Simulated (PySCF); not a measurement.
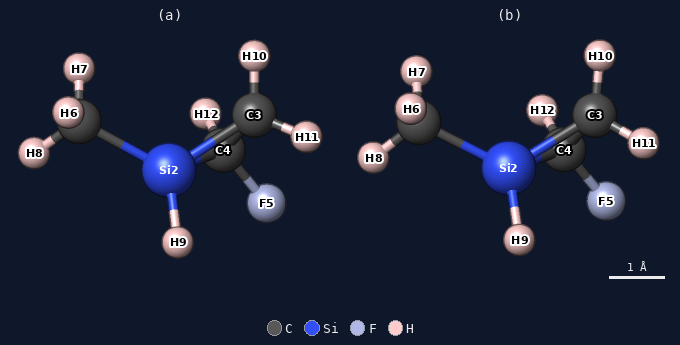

The structure of C3H7FSi before (left) and after (right) a relaxation, at one scale.

A ball-and-stick model, seen at a tilt.

The start comes from GFN2-xTB.

The calculation used PySCF, PBE0-D3(BJ)/def2-SVP geometry optimisation, gas phase. 

> Summarise the run.

Over 10 geometry steps the energy falls by 7.59 kJ/mol. The largest force component goes from 1.2 to 0.01 eV/Å. The forces were under the threshold at step 6 (counted from 0), but the run went on from there. The largest move after the best rigid fit is that of an H atom, 0.14 Å. By element the largest moves are H 0.14 Å, F 0.07 Å, Si 0.06 Å, C 0.03 Å. Near-neighbour distances that change, for instance: H–Si 1.452 → 1.485 Å, C–Si 1.898 → 1.872 Å, C–H 1.081 → 1.096 Å, C–F 1.377 → 1.365 Å. Among the angles between lasting bonds that change: Si–C–H 124.9° → 118.2°, Si–C–H 119.5° → 113.4°, Si–C–H 122.3° → 125.7°.

Run time: the PBE0-D3(BJ)/def2-SVP geometry optimisation behind this (12 atoms in its input) took 49 s (wall time) on one thread (processor not recorded).
